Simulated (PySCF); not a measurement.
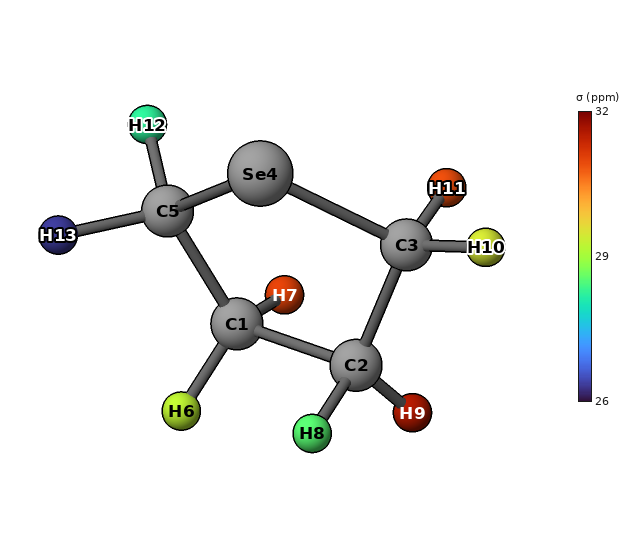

Atoms are coloured by their isotropic NMR shieldings (H only, the others grey). Geometry: a frame of a GFN2-xTB molecular-dynamics simulation, not a minimum. Level of theory: GIAO PBE0/pcSseg-1 NMR shielding, non-relativistic, gas phase (PySCF 2.14.0).

Give the isotropic NMR shieldings of the H atoms atom by atom.

| atom | σ (ppm) |
| --- | --- |
| H6 | 29.25 |
| H7 | 31.02 |
| H8 | 28.51 |
| H9 | 31.55 |
| H10 | 29.46 |
| H11 | 30.90 |
| H12 | 28.24 |
| H13 | 26.35 |

The PBE0/pcSseg-1 NMR shielding run behind this (13 atoms in its input) took 46 s of wall time on one thread (processor not recorded).
